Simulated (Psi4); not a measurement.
# C4H10N2 (piperazine) at M06-2X/6-31G(d) (spherical functions)

What is the vertical singlet–triplet gap of C4H10N2 (piperazine) at M06-2X/6-31G* (spherical functions)? 

The calculation is run with Psi4 1.11.

2 further runs of the same task are left out: 2 set aside as unsound or not needed. Runs told in other sessions of the task aren't counted.

## Step 1: The system as given

C4H10N2 has 16 atoms, charge 0, and is taken as a singlet. As SMILES, `C1CNCCN1`. The coordinates come from a PBE0-D4/def2-TZVP relaxation. This is one conformer, not always the lowest.

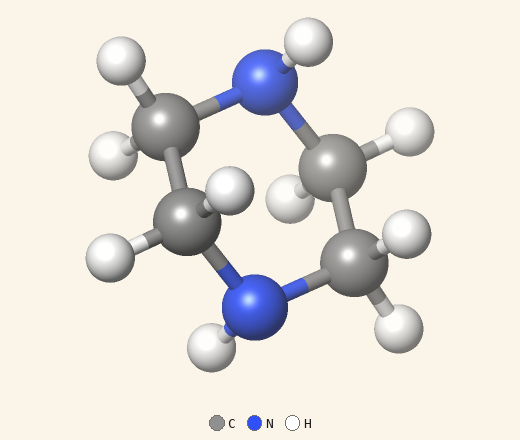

Viewed from a chosen angle; carbon grey, nitrogen blue, hydrogen white.

## Step 2: The energy at M06-2X/6-31G(d) (spherical functions)

Contents of c4h10n2.json:

```json
{
  "schema_name": "qcschema_input",
  "schema_version": 1,
  "molecule": {
    "schema_name": "qcschema_molecule",
    "schema_version": 2,
    "symbols": ["C", "C", "N", "C", "C", "N", "H", "H", "H", "H", "H", "H", "H", "H", "H", "H"],
    "geometry": [2.68446934, 0.08547231, 0.14702069, 1.22080087, -2.39479323, 0.09960746, -1.22036623, -2.18609187, -1.14545749, -2.68446934, -0.08547231, -0.14702069, -1.22080087, 2.39479323, -0.09960746, 1.22036623, 2.18609187, 1.14545749, 3.25150056, 0.57676331, -1.78800217, 4.42275282, -0.10465303, 1.25160341, 0.88176511, -3.02089729, 2.04903004, 2.31994117, -3.88253681, -0.82577252, -0.95763761, -1.94290302, -3.0283806, -4.42275282, 0.10465303, -1.25160341, -3.25150056, -0.57676331, 1.78800217, -0.88174621, 3.02089729, -2.04903004, -2.31994117, 3.88253681, 0.82577252, 0.95763761, 1.94290302, 3.0283806],
    "molecular_charge": 0,
    "molecular_multiplicity": 1,
    "fix_symmetry": "c1",
    "fix_com": true,
    "fix_orientation": true
  },
  "driver": "energy",
  "model": {
    "method": "m06-2x",
    "basis": "6-31G*"
  },
  "keywords": {
    "reference": "rks",
    "puream": true,
    "e_convergence": 1e-09,
    "d_convergence": 1e-08,
    "scf_type": "pk",
    "dft_radial_points": 99,
    "dft_spherical_points": 590,
    "scf_properties": ["MULLIKEN_CHARGES", "WIBERG_LOWDIN_INDICES", "QUADRUPOLE"]
  }
}
```

Launch:

```sh
$ psi4 --qcschema c4h10n2.json -n 1 --memory 2200MB
```

stdout:

```text
[...]
  Running in c1 symmetry.
[...]
  Nuclear repulsion =  263.051881999705870
[...]
  Multiplicity = 1
[...]
  Nalpha       = 24
  Nbeta        = 24
[...]
    Number of basis functions: 104
[...]
   @RKS iter   1:  -267.53466403652482   -3.79854e-02   6.73261e-03 DIIS/ADIIS
[...]
   @RKS iter  10:  -267.79455549046202   -2.14868e-11   6.29059e-09 DIIS
[...]
    Orbital Energies [Eh]
    ---------------------
    Doubly Occupied:
       1A    -14.733479     2A    -14.733460     3A    -10.554009
       4A    -10.553971     5A    -10.553696     6A    -10.553669
       7A     -1.038764     8A     -0.978186     9A     -0.853107
      10A     -0.749226    11A     -0.718633    12A     -0.669144
      13A     -0.579990    14A     -0.524960    15A     -0.521558
      16A     -0.517541    17A     -0.491342    18A     -0.455876
      19A     -0.446278    20A     -0.408443    21A     -0.393378
      22A     -0.393110    23A     -0.322500    24A     -0.248651
[...]
  @RKS Final Energy:  -267.79455549046202
   => Energetics <=
    Nuclear Repulsion Energy =            263.0518819997058699
    One-Electron Energy =                -882.0938166656554813
    Two-Electron Energy =                 370.1967522097713754
    DFT Exchange-Correlation Energy =     -18.9493730342837914
    Empirical Dispersion Energy =           0.0000000000000000
    VV10 Nonlocal Energy =                  0.0000000000000000
    Total Energy =                       -267.7945554904620167
[...]
 Multipole Moments:
 ------------------------------------------------------------------------------------
     Multipole            Electronic (a.u.)      Nuclear  (a.u.)        Total (a.u.)
 ------------------------------------------------------------------------------------
 L = 1.  Multiply by 2.5417464519 to convert [e a0] to [Debye]
 Dipole X            :         -0.0000190            0.0000189           -0.0000001
 Dipole Y            :         -0.0000007            0.0000000           -0.0000007
 Dipole Z            :          0.0000007            0.0000000            0.0000007
 Magnitude           :                                                    0.0000010
 L = 2.  Multiply by 1.3450342976 to convert [e a0^2] to [Debye ang]
 Quadrupole XX       :       -228.2474227          199.6302536          -28.6171690
 Quadrupole XY       :          8.1173584          -11.7754797           -3.6581212
[...]
  Mulliken Charges: (a.u.)
   Center  Symbol    Alpha    Beta     Spin     Total
       1     C     3.09103  3.09103  0.00000 -0.18206
       2     C     3.09103  3.09103  0.00000 -0.18206
       3     N     3.77649  3.77649  0.00000 -0.55299
       4     C     3.09103  3.09103  0.00000 -0.18206
       5     C     3.09103  3.09103  0.00000 -0.18206
       6     N     3.77649  3.77649  0.00000 -0.55299
       7     H     0.42603  0.42603  0.00000  0.14793
       8     H     0.42091  0.42091  0.00000  0.15818
       9     H     0.42603  0.42603  0.00000  0.14793
      10     H     0.42091  0.42091  0.00000  0.15818
      11     H     0.34756  0.34756  0.00000  0.30489
[...]
```

The result, in JSON:

```text
{
 "driver": "energy",
 "model": {
  "method": "m06-2x",
  "basis": "6-31G*"
 },
 "success": true,
 "return_result": -267.794555490462,
 "properties": {
  "calcinfo_nbasis": 104,
  "calcinfo_nmo": 104,
  "calcinfo_nalpha": 24,
  "calcinfo_nbeta": 24,
  "calcinfo_natom": 16,
  "nuclear_repulsion_energy": 263.05188199970587,
  "return_energy": -267.794555490462,
  "scf_one_electron_energy": -882.0938166656555,
  "scf_two_electron_energy": 370.1967522097714,
  "scf_xc_energy": -18.94937303428379,
  "scf_dipole_moment": [-9.81255844217932e-08, -7.178472232194366e-07, 7.276787745702507e-07],
  "scf_total_energy": -267.794555490462,
  "scf_iterations": 10
 }
}
```

Run time: 91 s. Hardware: 1 thread of AMD EPYC 7B13 (Zen 3), shared host; peak memory 1.1 GiB.

## Step 3: The triplet

Contents of input.json:

```json
{
 "schema_name": "qcschema_input",
 "schema_version": 1,
 "molecule": {
  "schema_name": "qcschema_molecule",
  "schema_version": 2,
  "symbols": ["C", "C", "N", "C", "C", "N", "H", "H", "H", "H", "H", "H", "H", "H", "H", "H"],
  "geometry": [2.68446934, 0.08547231, 0.14702069, 1.22080087, -2.39479323, 0.09960746, -1.22036623, -2.18609187, -1.14545749, -2.68446934, -0.08547231, -0.14702069, -1.22080087, 2.39479323, -0.09960746, 1.22036623, 2.18609187, 1.14545749, 3.25150056, 0.57676331, -1.78800217, 4.42275282, -0.10465303, 1.25160341, 0.88176511, -3.02089729, 2.04903004, 2.31994117, -3.88253681, -0.82577252, -0.95763761, -1.94290302, -3.0283806, -4.42275282, 0.10465303, -1.25160341, -3.25150056, -0.57676331, 1.78800217, -0.88174621, 3.02089729, -2.04903004, -2.31994117, 3.88253681, 0.82577252, 0.95763761, 1.94290302, 3.0283806],
  "molecular_charge": 0,
  "molecular_multiplicity": 3,
  "fix_symmetry": "c1"
 },
 "driver": "energy",
 "model": {
  "method": "m06-2x",
  "basis": "6-31G*"
 },
 "keywords": {
  "reference": "uks",
  "puream": true,
  "e_convergence": 1e-09,
  "d_convergence": 1e-08,
  "scf_type": "pk",
  "dft_radial_points": 99,
  "dft_spherical_points": 590,
  "maxiter": 100,
  "scf_properties": ["MULLIKEN_CHARGES", "DIPOLE", "LOWDIN_CHARGES"]
 }
}
```

Launch:

```sh
$ psi4 --qcschema input.json -n 1 --memory 2200MB
```

stdout:

```text
[...]
  Running in c1 symmetry.
[...]
  Nuclear repulsion =  263.051881999705870
[...]
  Multiplicity = 3
[...]
  Nalpha       = 25
  Nbeta        = 23
[...]
    Number of basis functions: 104
[...]
   @UKS iter   1:  -267.28610140222287    2.10577e-01   6.25979e-03 DIIS/ADIIS
[...]
   @UKS iter  18:  -267.54495326588500    4.79190e-11   9.15842e-09 DIIS
[...]
   @S^2 Observed:                2.007244081E+00
[...]
    Orbital Energies [Eh]
    ---------------------
    Alpha Occupied:
       1A    -14.797646     2A    -14.797629     3A    -10.584831
       4A    -10.584799     5A    -10.584514     6A    -10.584489
       7A     -1.085851     8A     -1.031461     9A     -0.886334
      10A     -0.789778    11A     -0.751288    12A     -0.697791
      13A     -0.615287    14A     -0.564061    15A     -0.554697
      16A     -0.547547    17A     -0.536951    18A     -0.490623
      19A     -0.476114    20A     -0.432932    21A     -0.426944
      22A     -0.416711    23A     -0.399797    24A     -0.317776
      25A     -0.001863
    Alpha Virtual:
[...]
  @UKS Final Energy:  -267.54495326588500
   => Energetics <=
    Nuclear Repulsion Energy =            263.0518819997058699
    One-Electron Energy =                -880.3504902057864001
    Two-Electron Energy =                 368.6531067777426642
    DFT Exchange-Correlation Energy =     -18.8994518375471579
    Empirical Dispersion Energy =           0.0000000000000000
    VV10 Nonlocal Energy =                  0.0000000000000000
    Total Energy =                       -267.5449532658849989
  UHF NO Occupations:
  HONO-2 :   23  A 1.9975383
  HONO-1 :   24  A 1.0000000
[...]
 Multipole Moments:
 ------------------------------------------------------------------------------------
     Multipole            Electronic (a.u.)      Nuclear  (a.u.)        Total (a.u.)
 ------------------------------------------------------------------------------------
 L = 1.  Multiply by 2.5417464519 to convert [e a0] to [Debye]
 Dipole X            :         -0.0000057            0.0000083            0.0000026
 Dipole Y            :          0.0000064            0.0000000            0.0000064
 Dipole Z            :          0.0000292            0.0000000            0.0000292
 Magnitude           :                                                    0.0000300
[...]
  Mulliken Charges: (a.u.)
   Center  Symbol    Alpha    Beta     Spin     Total
       1     C     3.12645  3.04764  0.07881 -0.17409
       2     C     3.12645  3.04764  0.07881 -0.17409
       3     N     3.84001  3.48566  0.35435 -0.32567
       4     C     3.12645  3.04764  0.07881 -0.17409
       5     C     3.12645  3.04764  0.07881 -0.17409
       6     N     3.84001  3.48567  0.35435 -0.32568
       7     H     0.45310  0.40546  0.04764  0.14145
       8     H     0.46819  0.39490  0.07329  0.13691
       9     H     0.45310  0.40546  0.04764  0.14145
      10     H     0.46819  0.39490  0.07329  0.13692
      11     H     0.56453  0.31835  0.24618  0.11713
[...]
```

The result, in JSON:

```text
{
 "driver": "energy",
 "model": {
  "method": "m06-2x",
  "basis": "6-31G*"
 },
 "success": true,
 "return_result": -267.544953265885,
 "properties": {
  "calcinfo_nbasis": 104,
  "calcinfo_nmo": 104,
  "calcinfo_nalpha": 25,
  "calcinfo_nbeta": 23,
  "calcinfo_natom": 16,
  "nuclear_repulsion_energy": 263.05188199970587,
  "return_energy": -267.544953265885,
  "scf_one_electron_energy": -880.3504902057864,
  "scf_two_electron_energy": 368.65310677774266,
  "scf_xc_energy": -18.899451837547158,
  "scf_dipole_moment": [2.58066840946522e-06, 6.3518988790006725e-06, 2.9164360548949997e-05],
  "scf_total_energy": -267.544953265885,
  "scf_iterations": 18
 }
}
```

Wall time 4.1 min (1 thread of AMD EPYC 7B13 (Zen 3), shared host); peak memory 1.1 GiB.

## Step 4: Outcome

At M06-2X/6-31G* (spherical functions):

| quantity | value |
| --- | --- |
| singlet: total energy | -267.79456 Eh |
| singlet: dipole moment | 0.00 D |
| singlet: HOMO energy | -6.77 eV |
| singlet: LUMO energy | 3.40 eV |
| singlet: HOMO–LUMO gap | 10.17 eV |
| triplet: total energy | -267.54495 Eh |
| triplet: dipole moment | 0.00 D |
| triplet: HOMO energy (highest over α and β) | -0.05 eV |
| triplet: ⟨S²⟩ | 2.007 |
| vertical energy of the triplet above the singlet | 6.792 eV |

In words: At this shape the triplet lies 6.79 eV (157 kcal/mol) above the singlet. Mulliken charges (triplet) run from -0.33 on N6 to +0.14 on H7.
